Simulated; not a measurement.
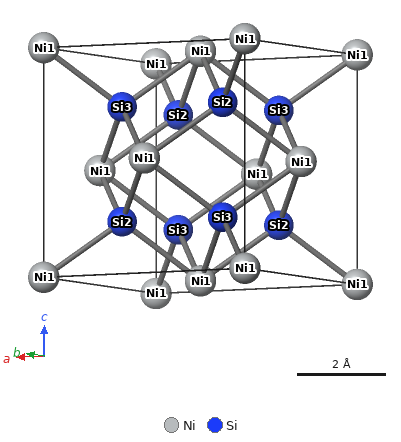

Figure 1. The structure as given in the input (ball-and-stick view of the cell 4 times as large as that of the calculation, set on its symmetry axes, seen at an oblique angle; atoms are numbered from 1 in the order of the input). An atom can appear more than once, as a periodic image.

**Single-point calculation, with input and output: NiSi2**

System: NiSi2 (3 atoms in the cell).
Method: DFT, PBE, PAW with the program's default frozen-core files, scalar-relativistic, no spin polarisation.

Its volume is 0.90 times that of the source entry. It belongs to a series of runs on one base structure; here: volume scaled by 0.9, to set the pressure. Figures and captions count atoms from 1; the log counts them from 0 in places.

**The input**
```yaml
crystal:
  lattice:
    - [0.0, 2.6279374235, 2.6279374235]
    - [2.6279374235, 0.0, 2.6279374235]
    - [2.6279374235, 2.6279374235, 0.0]
  atoms:
    - { symbol: Ni, position: [0.0, 0.0, 0.0] }
    - { symbol: Si, position: [0.25, 0.25, 0.25] }
    - { symbol: Si, position: [0.75, 0.75, 0.75] }
kpoints:
  mp_grid: { grid: [11, 11, 11] }
scf:
  occupations: { method: fermi_dirac, width: 0.05 }
hamiltonian:
  xc: pbe
  pseudopotentials: { kind: paw }
output:
  forces: true
  stress: true
  eigenvalues: true
```

Machine: 2 threads of AMD EPYC (Zen 5), 32 GiB of memory available, shared host.

Launched with:
```bash
dft run input.yaml --threads 2 --pin off --max-ram 5120MiB --backend cpu --events-out ev --progress --plain --runs-dir out
```

**Log**
```
Engine: dft, x86_64-unknown-linux-gnu
Pseudopotentials: kind: paw
Pseudopotential: Ni, paw, valence charge 18, recommended cutoff 420 eV (normal), Ni.paw
Pseudopotential: Si, paw, valence charge 4, recommended cutoff 420 eV (normal), Si.paw
Functional definition: PBE
  parameter kappa = 0.804
  parameter beta = 0.06672455060314922
  exchange = pbe_x(kappa = kappa, mu = beta*pi^2/3)
  correlation = pbe_c(beta = beta)
Crystal: 3 atoms, lattice volume = 36.297 Å³
Basis set: ecut = 420 eV, 725 PW (Γ), exchange–correlation on 50×50×50 points (8 copies of the dense FFT grid, shifted against one another)
Bands: 17, of which v1, the nominal top of the filled ones, is band 13 counted from 1 (12 counted from 0)
Symmetry: 48 space group operations
Space group: Fm-3m (ITA 225), of the structure as read, at distance tolerance 3.3e-5 Å
k-points: 56 of 1331
Non-local potential: Ni, projectors of the file, l = 0: 3, l = 1: 2, l = 2: 3, l = 3: 1
Non-local potential: Si, projectors of the file, l = 0: 2, l = 1: 2, l = 2: 2
PAW form: soft (Blöchl's): semilocal exchange-correlation on the pseudo side does not see the compensation charge
PAW one-centre angular grid: Ni, 590 points (default); XC on 64 Gauss nodes
PAW one-centre angular grid: Si, 110 points (default); XC on 64 Gauss nodes
Initial density: superposition of atomic densities (neutral atoms: chi_scale 0, normalization atom), corrected by the library's trained network
Initial wavefunctions: pseudopotential atomic-orbital guess
Functional: x = pbe(κ = 0.804, μ = 0.2195149727645171), c = pbe(β = 0.06672455060314922)
SCF iter   1: F=—  HF=-7112.183240 eV  |F-HF|=—  |Δ(HF+E_count)|=         —  Δρ=1.16e-2  dr2=3.38e-2  ethr=1.77e-3  ⟨swp⟩=5.4  Hψ=4924  notcnv=0
preconditioner: auto → Kerker (q_TF=auto, 2.581 Å⁻¹)  [metal: Δε(μ)=0.012 eV  Ē_g=8.848 eV  σ=0.050 eV  W_gap=0.06  n_scr=14 (ndim 8)  ℏωp=26.1 eV  f_vac=0.000  D(μ)=0.99/eV (n_scr^D=8)]
SCF iter   2: F=—  HF=-7112.180320 eV  |F-HF|=—  |Δ(HF+E_count)|=   2.92e-3  Δρ=3.40e-3  dr2=3.92e-3  ethr=1.30e-4  ⟨swp⟩=2.0  Hψ=1600  notcnv=0
SCF iter   3: F=—  HF=-7112.179915 eV  |F-HF|=—  |Δ(HF+E_count)|=   4.05e-4  Δρ=1.10e-3  dr2=5.12e-4  ethr=1.51e-5  ⟨swp⟩=1.0  Hψ=952  notcnv=0
SCF iter   4: F=—  HF=-7112.179937 eV  |F-HF|=—  |Δ(HF+E_count)|=   2.14e-5  Δρ=4.07e-4  dr2=6.01e-5  ethr=1.97e-6  ⟨swp⟩=2.5  Hψ=1451  notcnv=0
SCF iter   5: F=—  HF=-7112.179925 eV  |F-HF|=—  |Δ(HF+E_count)|=   1.23e-5  Δρ=1.15e-4  dr2=6.51e-6  ethr=2.31e-7  ⟨swp⟩=2.1  Hψ=1190  notcnv=0
SCF iter   6: F=—  HF=-7112.179928 eV  |F-HF|=—  |Δ(HF+E_count)|=   3.29e-6  Δρ=3.13e-5  dr2=5.30e-7  ethr=2.50e-8  ⟨swp⟩=2.1  Hψ=1266  notcnv=0
SCF iter   7: F=-7112.179928 eV  HF=-7112.179928 eV  |F-HF|=2.87e-8  |Δ(HF+E_count)|=   8.21e-8  Δρ=1.07e-5  dr2=3.87e-8  ethr=3.85e-10  ⟨swp⟩=5.4  Hψ=4226  notcnv=0
SCF 1 converged in 7 iterations: F = -7112.179928 eV  dr2 = 3.87e-8
  greatest PAW one-centre occupation: 1.000 electrons in one spin orbital (limit 2), on the Ni atom at site 0 (counted from 0), in its partial waves of l = 1
SCF converged after 7 iterations
Free energy (F): -7112.179928 eV
Harris-Foulkes:  -7112.179928 eV  (|F-HF|=2.87e-8)
Internal energy: -7112.172014 eV  (E = F + TS)
E sigma→0 (E₀):  -7112.175971 eV
Entropy (-TS):   -0.007914 eV (-2.638 meV/atom)
Fermi energy:    14.953756 eV
--- Per-component energies (eV) ---
  E_band       = -315.399734
  E_kinetic    = 376.784478
  E_local      = -4793.083228  (includes V_loc(G=0)·N_el)
  E_nonlocal   = 678.709502
  E_hartree    = 2077.823609
  E_xc         = -202.002533
  E_vxc        = -212.139816  (∫ρ·V_xc dr)
  E_paw        = -2650.351695  (= ΣΔE_a)
  E_vpaw       = -521.300601  (= ΣTr[D̂ρ^β])
  E_aug_tail   = 0.000423  (compensation charges beyond the density's cutoff)
  E_ewald      = -2600.052570
  E_smearing   = -0.007914  (= −TS)
  E_closure    = 0.000000  (closes the sum)
  Σ components = -7112.179928   (vs F -7112.179928, Δ=0.00e0)
--- Forces (eV/Å), atoms counted from 1 ---
  atom   1  Ni    -0.00000000     0.00000000     0.00000000
  atom   2  Si    -0.00000000    -0.00000000     0.00000000
  atom   3  Si    -0.00000000    -0.00000000    -0.00000000
  max |Σ_I F_I| component: 6.48e-17 eV/Å
--- Stress (GPa, compression-positive) ---
       19.685896      -0.000000       0.000000
       -0.000000      19.685896      -0.000000
       -0.000000      -0.000000      19.685896
  P = ⅓ Tr σ = 19.6859 GPa (196.859 kbar)
--- Band table (eV; the first three rows and the last of 56) ---
  k-point 0: bands = ["-90.1883", "-50.5903", "-50.5903", "-50.5903", "0.1217", "9.0353", "9.0353", "9.0353", "10.8265", "10.8265", "15.2171", "16.6649", "16.6649", "16.6649", "16.9238", "16.9238", "16.9238"]
  k-point 1: bands = ["-90.1883", "-50.5904", "-50.5903", "-50.5903", "0.2524", "8.8097", "9.0773", "9.0773", "10.8010", "10.8010", "14.5669", "15.7699", "15.9314", "15.9314", "17.7007", "17.7007", "18.5885"]
  k-point 2: bands = ["-90.1883", "-50.5908", "-50.5904", "-50.5904", "0.6418", "8.1587", "9.1888", "9.1888", "10.7520", "10.7520", "13.0172", "15.1419", "15.1419", "16.0539", "17.8078", "17.8078", "18.9533"]
  k-point 55: bands = ["-90.1884", "-50.5914", "-50.5913", "-50.5908", "5.3023", "5.3257", "7.1221", "7.8006", "10.5550", "10.5800", "10.8815", "11.2768", "12.0922", "16.6194", "17.7347", "19.3539", "20.5500"]
```

**Results in brief**

```tsv
quantity	value
outcome	converged
space group (tolerance 0.01 Å)	Fm-3m (225)
electrons treated	26
free energy	−7112.1799 eV
Fermi energy	14.954 eV
pressure	19.69 GPa
largest force (length of the vector)	under 0.001 eV/Å
peak memory	0.39 GiB
```

**Remarks**

The run has no spin polarisation, so a magnetic state may lie lower. The cell is under a pressure of 19.7 GPa at this level, so it is not at its equilibrium volume.

The run behind this (3 atoms in its input) took 0.47 s of wall time on 2 threads of AMD EPYC 9R45 (Zen 5). The machine was shared, and the program was a development build.
